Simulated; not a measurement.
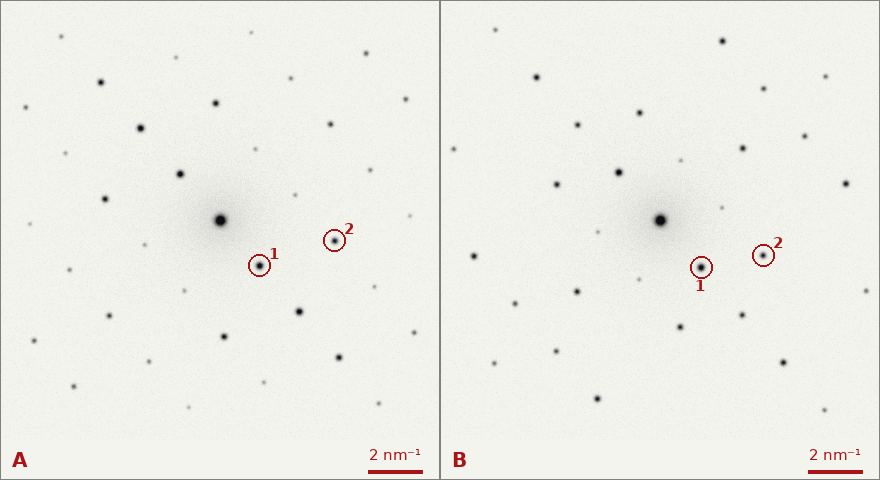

Kinematic electron diffraction patterns (200 kV, B = 0.5 Å², same scale) along [111] of the run's own cell, for the start and the end of one relaxation of KSc2 with DFT PBE, scalar-relativistic, plane waves, PAW. k mesh 6×6×10. The start is a generated model structure, and the relaxation ends in the nearest stationary point of its symmetry, not necessarily the ground state. Spot 1 is -1 1 0 and spot 2 is -2 1 1 in both.

Start structure:

```
CELL_PARAMETERS angstrom
6.28627 0.00000 0.00000
0.00000 6.28627 0.00000
0.00000 0.00000 4.04899
ATOMIC_POSITIONS crystal
K 0.00000 0.00000 0.00000
K 0.50000 0.50000 0.50000
Sc 0.30600 0.30600 0.00000
Sc 0.19400 0.80600 0.50000
Sc 0.69400 0.69400 0.00000
Sc 0.80600 0.19400 0.50000
```

### Which pattern belongs to the start structure, and which to the relaxed one?

A is the start: its cell gives d(1) = 4.445 Å, d(2) = 2.309 Å and an angle of 38.8°. B is the relaxed structure, with d(1) = 4.289 Å (-3.5 %), d(2) = 2.472 Å (+7.1 %) and 30.2°.

### Name reflections whose intensity changes strongly on relaxation.

0 2 -2, 2 -3 1 fade out of sight; 2 -2 0 goes from 99 to 27 % of the strongest spot; 1 1 -2 goes from 21 to 38 % of the strongest spot.

### What did the relaxation do to the structure and the energy?

The volume changed by +38.2 % to 36.85 Å³ an atom; with the mean shift removed, the atoms moved by up to 0.25 Å relative to the cell; the space group stayed P4_2/mnm (No. 136); the free energy fell by 300 meV an atom. Relaxed cell: a = 6.065 Å, b = 6.065 Å, c = 6.010 Å, α = 90.00°, β = 90.00°, γ = 90.00°.

The PBE cell relaxation behind this (6 atoms in its input) needed 16 min (wall time) on one thread of Intel Xeon Platinum 8259CL (Skylake/Cascade Lake), with a peak memory of 0.75 GiB. The command was `dft run input.yaml --threads 1 --pin off --max-ram 2560MiB --backend cpu --events-out ev --progress --plain --runs-dir out`. The host was shared, so the time is rough. The program was a development build.
